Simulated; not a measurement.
# Simulated STM of Ag(211), part 2 of 3

What would an STM show on Ag(211) at several biases?

Plane-wave DFT, PBE-D3(BJ), built-in PAW (the session's first sound run).

So far, work function, upper face (eV): step 2 (relaxing the slab) 4.26.

## 3. Images and spectra

This step: plane-wave DFT, PBE-D3(BJ), built-in PAW; Tersoff-Hamann images.

In the Tersoff-Hamann model the current follows the density of the states between the Fermi level and the bias, at the tip's place. That density is a faint tail, so the mesh is dense, empty bands are added and converged tightly, and narrow windows give the spectrum.

input.yaml

```yaml
crystal:
  lattice:
    - [2.89206674, 0.0, 0.0]
    - [0.0, 7.0840878, 0.0]
    - [0.0, 0.0, 25.34867754]
  atoms:
    - { symbol: Ag, position: [0.5, 0.0, 0.3353232131] }
    - { symbol: Ag, position: [0.0, 0.66666667, 0.3682585705] }
    - { symbol: Ag, position: [0.5, 0.33333333, 0.4011939278] }
    - { symbol: Ag, position: [0.0, 0.0010630132, 0.4333810363] }
    - { symbol: Ag, position: [0.5, 0.6637974181, 0.4668410435] }
    - { symbol: Ag, position: [0.0, 0.3285973762, 0.5002555048] }
    - { symbol: Ag, position: [0.5, -0.0050338721, 0.5313936382] }
    - { symbol: Ag, position: [0.0, 0.6570611126, 0.5640918309] }
    - { symbol: Ag, position: [0.5, 0.3242111615, 0.6004478441] }
    - { symbol: Ag, position: [0.0, -0.0056872141, 0.6302190391] }
    - { symbol: Ag, position: [0.5, 0.6622482696, 0.6602269241] }
kpoints:
  mp_grid: { grid: [20, 10, 1] }
hamiltonian:
  xc: pbe
  dispersion: d3bj
scf:
  occupations: { method: fermi_dirac, width: 0.05 }
  convergence: { dr2_threshold: 1.0e-09 }
  n_extra_bands: 23
efield:
  axis: 3
  dipole_correction: true
  ramp_position: 0.97
  ramp_width: 0.06
output:
  band_densities:
    - { e_range: [-0.1, 0] }
    - { e_range: [-0.5, 0] }
    - { e_range: [-1.0, 0] }
    - { e_range: [0, 0.1] }
    - { e_range: [0, 0.5] }
    - { e_range: [0, 1.0] }
    - { e_range: [-2.0, -1.8] }
    - { e_range: [-1.8, -1.6] }
    - { e_range: [-1.6, -1.4] }
    - { e_range: [-1.4, -1.2] }
    - { e_range: [-1.2, -1.0] }
    - { e_range: [-1.0, -0.8] }
    - { e_range: [-0.8, -0.6] }
    - { e_range: [-0.6, -0.4] }
    - { e_range: [-0.4, -0.2] }
    - { e_range: [-0.2, 0.0] }
    - { e_range: [0.0, 0.2] }
    - { e_range: [0.2, 0.4] }
    - { e_range: [0.4, 0.6] }
    - { e_range: [0.6, 0.8] }
    - { e_range: [0.8, 1.0] }
    - { e_range: [1.0, 1.2] }
    - { e_range: [1.2, 1.4] }
    - { e_range: [1.4, 1.6] }
    - { e_range: [1.6, 1.8] }
    - { e_range: [1.8, 2.0] }
  band_residual_tolerance: 0.0001
  dos: { projected: true, e_range: [-5, 4] }
  write_potential: true
  write_density: true
  volumetric_format: npy
```

On the command line:

```
$ dft run input.yaml --threads 4 --pin off --max-ram 6144MiB --backend cpu --events-out ev --progress --plain --runs-dir out
```

Numbers of over 12 decimals in the logs are rounded to 6 here.

The log of the run:

```text
[...]
Crystal: 11 atoms, lattice volume = 519.335 Å³
Basis set: ecut = 420 eV, 10131 PW (Γ)
Bands: 128, of which v1, the nominal top of the filled ones, is band 105 counted from 1 (104 counted from 0)
Symmetry: 2 space group operations
[...]
k-points: 66 of 200 (time reversal used)
[...]
SCF iter   1: F=—  HF=-83498.640677 eV  |F-HF|=—  |Δ(HF+E_count)|=         —  Δρ=9.20e-4  dr2=7.02e-3  ethr=1.77e-3  p=-0.005 e·Å  D=-1.63e-3 V/Å  ΔV_dip=0.04 eV  dr2_dipole=1.23e-4  V_vac-E_F(+/−)=4.23/4.19 eV  ⟨swp⟩=6.8  Hψ=34163  notcnv=0  defer=567
[...]
SCF iter   9: F=-83498.653378 eV  HF=-83498.653378 eV  |F-HF|=1.75e-10  |Δ(HF+E_count)|=   3.97e-9  Δρ=2.83e-7  dr2=5.08e-10  ethr=1.00e-12  p=-0.003 e·Å  D=-1.12e-3 V/Å  ΔV_dip=0.03 eV  dr2_dipole=1.24e-15  V_vac-E_F(+/−)=4.30/4.27 eV  ⟨swp⟩=18.2  Hψ=39114  notcnv=0
SCF 1 converged in 9 iterations: F = -83498.653378 eV  dr2 = 5.08e-10
[...]
WARN: The output density's exchange-correlation potential varies sharply where the density is thin. Do not read a vacuum level from v_tot or v_xc, or from such a field of the output density. On a cell that repeats whose density bears no net charge and no dipole along the vacuum's axis use v_es (v_loc + v_h of the components); under efield.dipole_correction with no amplitude use v_es + v_field, which holds any externa [...]
SCF converged after 9 iterations
Free energy (F): -83498.653378 eV
[...]
Internal energy: -83498.632090 eV  (E = F + TS)
E sigma→0 (E₀):  -83498.642734 eV
Entropy (-TS):   -0.021288 eV (-1.935 meV/atom)
Fermi energy:    3.553317 eV
Dipole field:    D = -0.001123 V/Å  (p = -0.003224 e·Å, saw-weighted, corrected)
Work function:   Φ+ = 4.3000 eV   Φ− = 4.2716 eV
[...]
--- Band table (eV; the first three rows and the last of 66) ---
  k-point 0: bands = [... 101 lower, 0.7928, 0.9365, 1.2271, 2.1412, 2.2530, 2.8026, 3.9475, 4.0424, ... 19 higher]
  k-point 1: bands = [... 101 lower, 0.7853, 0.7910, 1.6552, 1.7088, 2.4115, 3.1234, 3.4860, 4.3310, ... 19 higher]
  k-point 2: bands = [... 101 lower, 0.7445, 0.7647, 1.2300, 2.2409, 2.4417, 3.0164, 3.8426, 4.4088, ... 19 higher]
  k-point 65: bands = [... 101 lower, 3.6841, 3.8023, 4.1349, 4.1578, 4.6784, 5.1259, 5.8662, 6.5043, ... 19 higher]
--- Band densities, each state counted as filled ---
  window                                       electrons  max residual (eV)  cut levels
  e_range: [-0.1, 0]                            0.170000             1.6e-6           0
  e_range: [-0.5, 0]                            1.620000             1.6e-6           0
  e_range: [-1, 0]                              2.870000             1.7e-6           0
  e_range: [0, 0.1]                             0.300000             6.8e-6           0
  e_range: [0, 0.5]                             1.770000             4.5e-5           0
  e_range: [0, 1]                               3.480000             4.9e-5           0
  e_range: [-2, -1.8]                           0.330000             1.8e-6           0
  e_range: [-1.8, -1.6]                         0.600000             1.9e-6           0
  e_range: [-1.6, -1.4]                         0.350000             1.9e-6           0
  e_range: [-1.4, -1.2]                         0.770000             2.0e-6           0
  e_range: [-1.2, -1]                           0.480000             1.7e-6           0
  e_range: [-1, -0.8]                           0.480000             1.7e-6           0
  e_range: [-0.8, -0.6]                         0.390000             1.6e-6           0
  e_range: [-0.6, -0.4]                         0.690000             1.6e-6           0
  e_range: [-0.4, -0.2]                         0.720000             1.6e-6           0
  e_range: [-0.2, 0]                            0.590000             1.6e-6           0
  e_range: [0, 0.2]                             0.590000             4.4e-5           0
  e_range: [0.2, 0.4]                           0.750000             4.5e-5           0
  e_range: [0.4, 0.6]                           0.620000             4.4e-5           0
  e_range: [0.6, 0.8]                           0.510000             4.8e-5           0
  e_range: [0.8, 1]                             1.010000             4.9e-5           0
  e_range: [1, 1.2]                             0.700000             3.4e-5           0
  e_range: [1.2, 1.4]                           0.760000             3.4e-5           0
  e_range: [1.4, 1.6]                           0.750000             3.3e-5           0
  e_range: [1.6, 1.8]                           0.730000             2.6e-5           0
  e_range: [1.8, 2]                             0.500000             3.1e-5           0
```

The job ended after 2.2 min (4 threads of Intel Xeon Platinum 8488C (Sapphire Rapids), shared host; peak memory 4.5 GiB; 8.8 min of CPU time).

The column dr2 measures how far the density is from self-consistency, as an energy; F and HF (Harris–Foulkes) agree once it is small.

This step gave:

| Property | Result |
| --- | --- |
| energy at zero smearing | -83498.6427 eV |
| work function, upper face | 4.300 eV |
| work function, lower face | 4.272 eV |
| dipole along the normal | -0.003224 e·Å |
| decay constant at -0.1 V | 1.114 Å⁻¹ |
| decay constant at -0.5 V | 1.135 Å⁻¹ |
| decay constant at -1 V | 1.148 Å⁻¹ |
| decay constant at +0.1 V | 1.107 Å⁻¹ |
| decay constant at +0.5 V | 1.102 Å⁻¹ |
| decay constant at +1 V | 1.007 Å⁻¹ |
| step between the vacuum levels | 0.02848 eV |

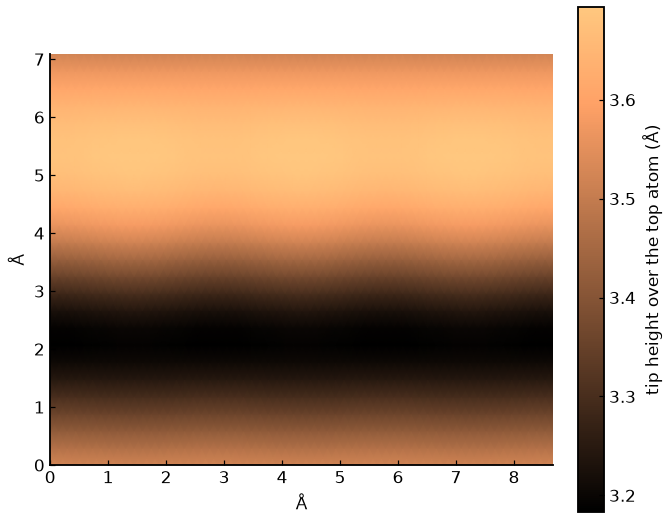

Tip height over the top atom over a1 and a2. Constant current at the density 7.030e-06 e/Å^3, sample bias +0.1 V. The cell is repeated, with its origin at the lower left corner.

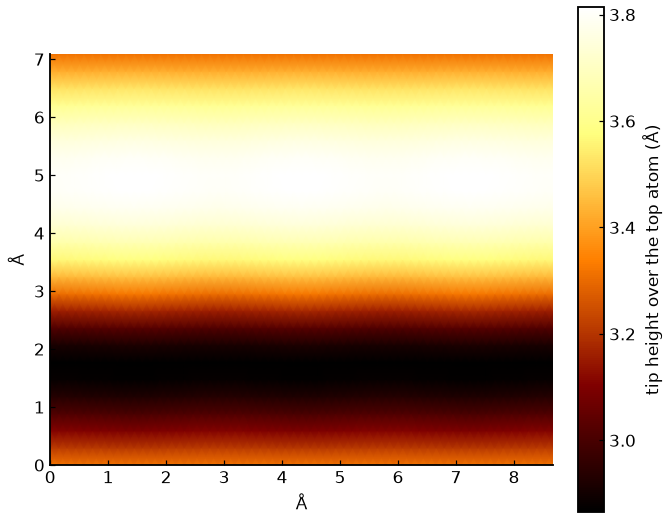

Tip height over the top atom over a1 and a2. Constant current at the density 1.361e-04 e/Å^3, sample bias +1 V. The cell is repeated, with its origin at the lower left corner.

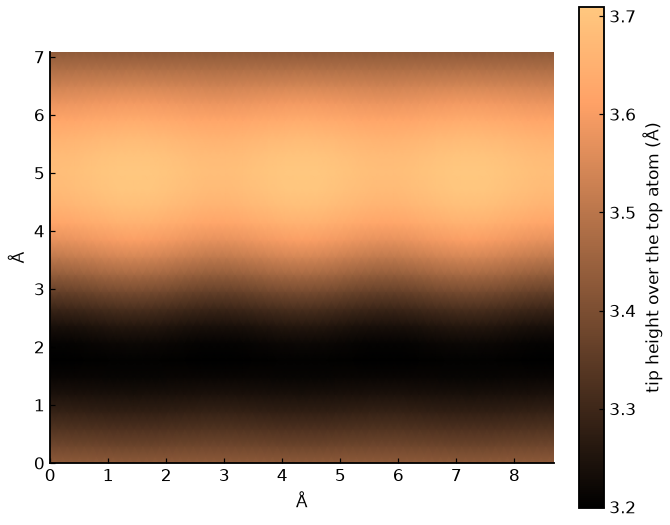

Tip height over the top atom over a1 and a2. Constant current at the density 4.400e-06 e/Å^3, sample bias -0.1 V. The cell is repeated, with its origin at the lower left corner.

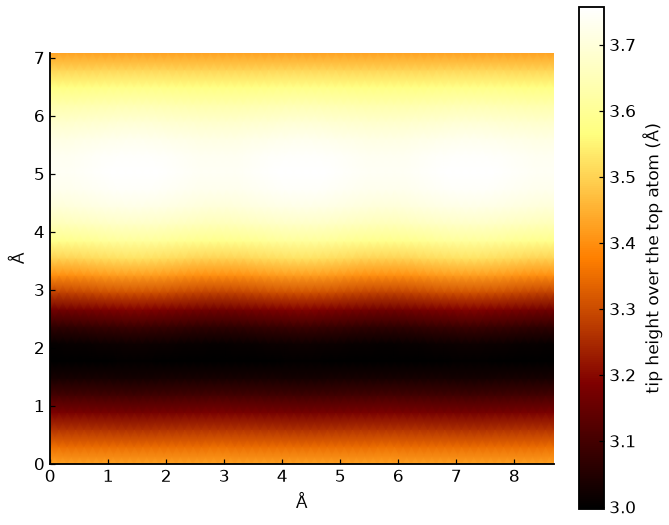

Tip height over the top atom over a1 and a2. Constant current at the density 2.933e-05 e/Å^3, sample bias -0.5 V. The cell is repeated, with its origin at the lower left corner.

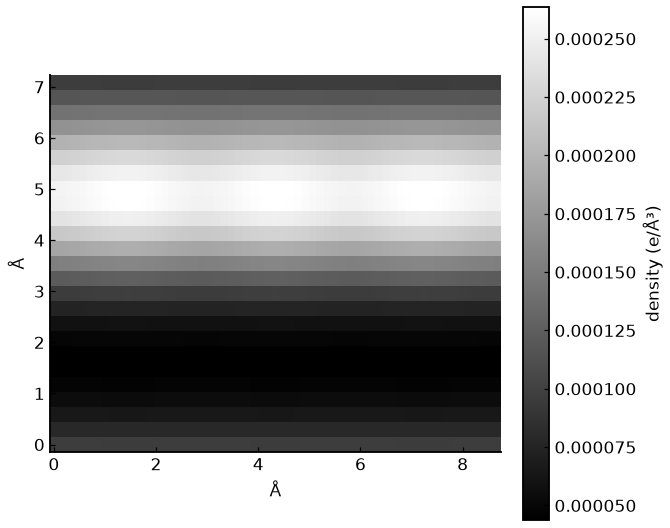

Density over a1 and a2. Constant height 3.5 Å over the top atom, sample bias +1 V. The cell is repeated, with its origin at the lower left corner.

The local density of states 4 A over the top atom by energy, zero at the Fermi level; values in e/(Å³ eV):

```tsv
energy (eV)	mean over the cell	over Ag (atom 11)
-1.90	2.1e-6	3.9e-6
-1.70	4.3e-6	8.4e-6
-1.50	2.8e-6	5.4e-6
-1.30	7.3e-6	1.5e-5
-1.10	1.0e-5	1.9e-5
-0.90	9.9e-6	2.0e-5
-0.70	7.9e-6	1.5e-5
-0.50	2.3e-5	3.8e-5
-0.30	1.9e-5	3.3e-5
-0.10	1.7e-5	2.9e-5
-0.05	1.5e-5	2.2e-5
0.05	2.3e-5	3.2e-5
0.10	2.0e-5	2.9e-5
0.30	2.4e-5	4.0e-5
0.50	2.6e-5	4.5e-5
0.70	3.9e-5	7.1e-5
0.90	1.4e-4	2.7e-4
1.10	9.7e-5	1.7e-4
1.30	1.1e-4	2.1e-4
1.50	8.8e-5	1.6e-4
1.70	9.3e-5	1.6e-4
1.90	7.1e-5	1.3e-4
```

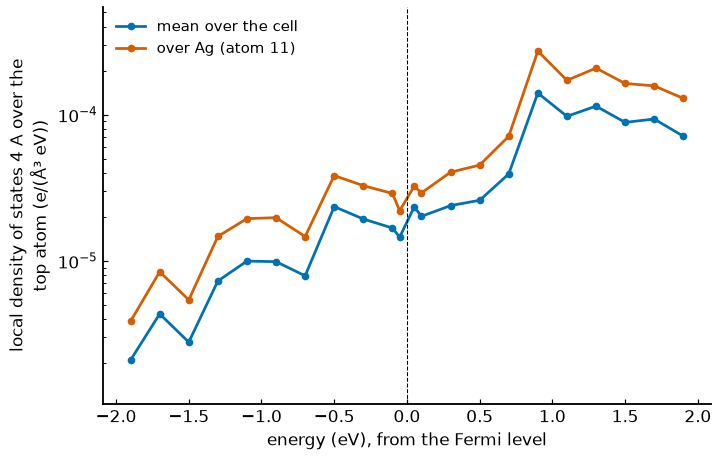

Local density of states 4 A over the top atom, plotted against energy.

States from 0 to 1 eV. Planar mean of the window's density against height over the top atom:

```tsv
height over the top atom (Å)	planar mean of the window's density (e/Å³)
1.50	0.00530
1.75	0.00356
2.00	0.00232
2.25	0.00148
2.50	9.4e-4
2.75	5.9e-4
3.00	3.6e-4
3.25	2.2e-4
3.50	1.4e-4
3.75	8.3e-5
4.00	5.0e-5
4.25	3.0e-5
4.50	1.8e-5
4.75	1.1e-5
5.00	6.5e-6
5.25	3.9e-6
5.50	2.3e-6
5.75	1.4e-6
6.00	8.4e-7
6.25	5.1e-7
6.50	3.1e-7
6.75	1.9e-7
7.00	1.2e-7
```

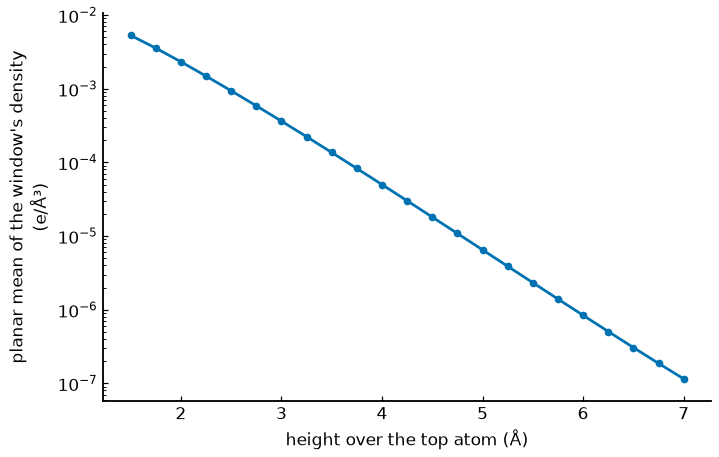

Planar mean of the window's density, plotted against height over the top atom.

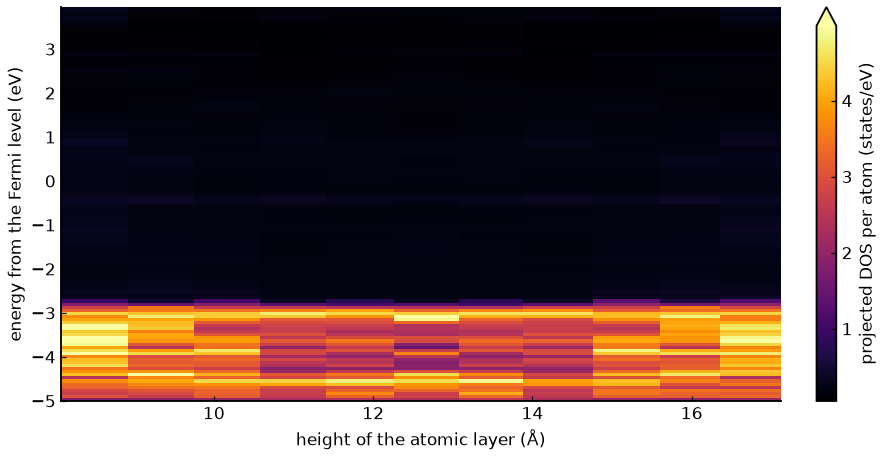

Projected DOS per atom over height of the atomic layer and energy from the Fermi level. Layers: Ag Ag Ag Ag Ag Ag Ag Ag Ag Ag Ag from below.

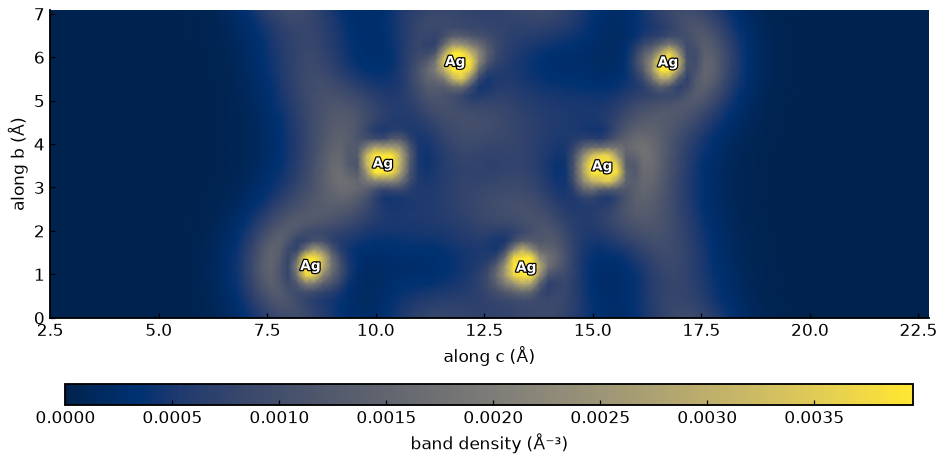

Band density in the cb plane at fractional x = 0.500, with atoms of Ag within 0.2 Å of it. The map starts off the cell's origin, so that atoms lie inside it. The far vacuum is left out of the map.

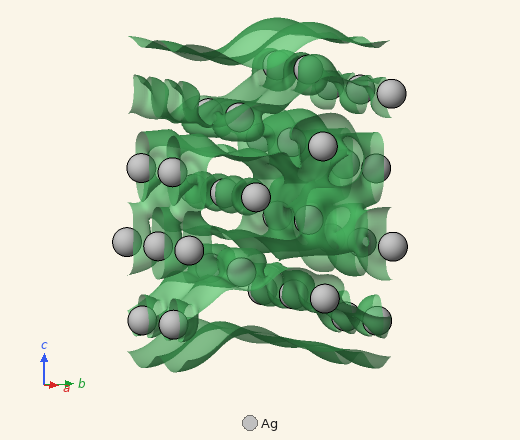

Surface of band density = 6.0e-4 Å⁻³, which holds about 70 % of the integral of its size. 2×1×1 cells are drawn.

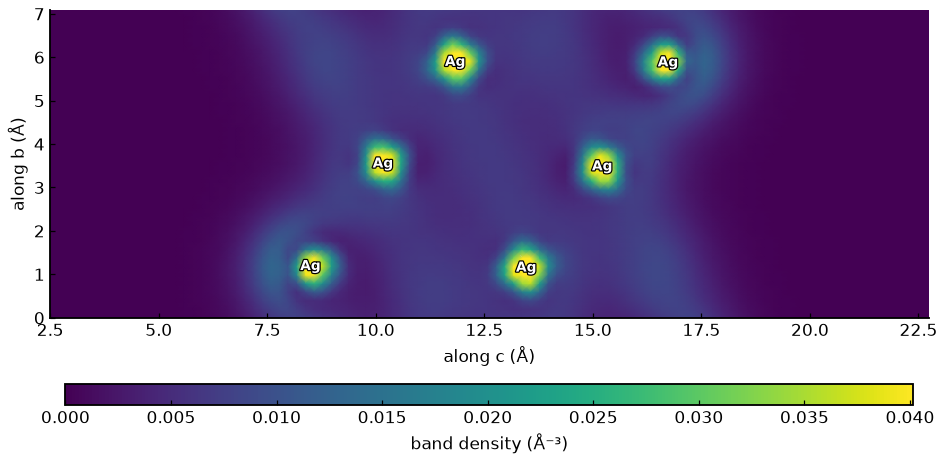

Band density in the cb plane at fractional x = 0.500, with atoms of Ag within 0.2 Å of it. The map starts off the cell's origin, so that atoms lie inside it. The far vacuum is left out of the map.

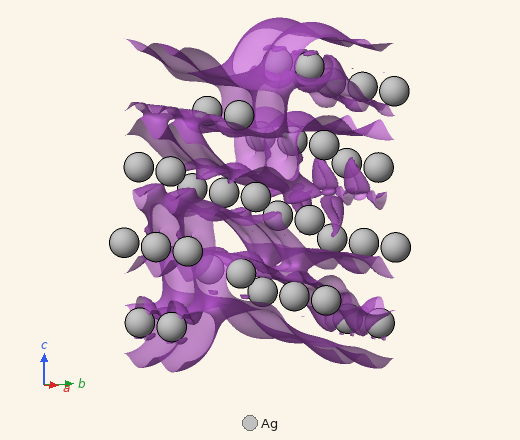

Surface of band density = 0.0061 Å⁻³, which holds about 70 % of the integral of its size. 2×1×1 cells are drawn.

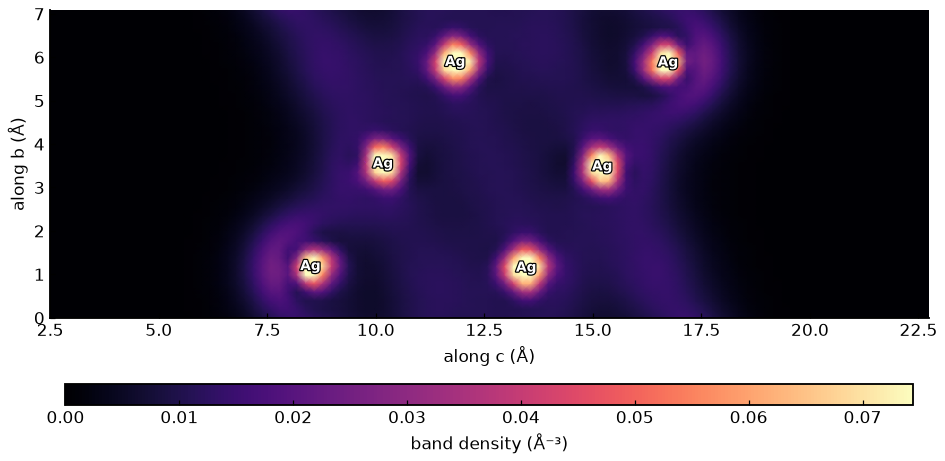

Band density in the cb plane at fractional x = 0.500, with atoms of Ag within 0.2 Å of it. The map starts off the cell's origin, so that atoms lie inside it. The far vacuum is left out of the map.

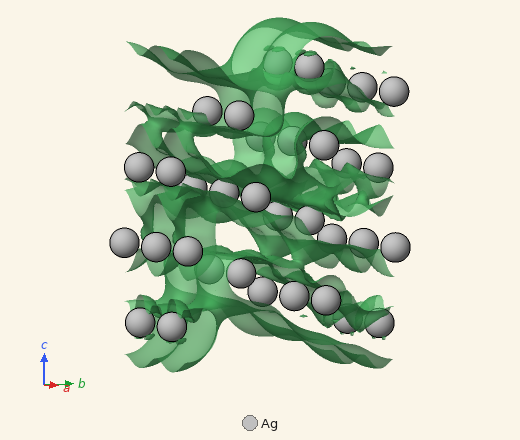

Surface of band density = 0.011 Å⁻³, which holds about 70 % of the integral of its size. 2×1×1 cells are drawn.

By hand: a state at energy E under a flat barrier decays with κ = 0.512 √(barrier in eV) Å⁻¹. For the window at +0.1 V the mean barrier is 4.30 − (+0.05) = 4.25 eV, so κ = 1.06 Å⁻¹ for states at the zone centre; the fit gives 1.11 Å⁻¹. It is larger, as for states with momentum along the surface, which decay faster.

Over the biases and setpoints the corrugation runs from 0.51 to 0.95 Å.

(Continued in part 3 of 3.)

[Logs are printed without paths, hosts, clocks, repeated set-up lines and the standing remarks that a program may print on its own settings, such as how far it seeks lower states.]

[Hosts, paths, dates, database ids (printed as entryN), source tags and the programs' standing remarks are cut or masked in the printed files.]
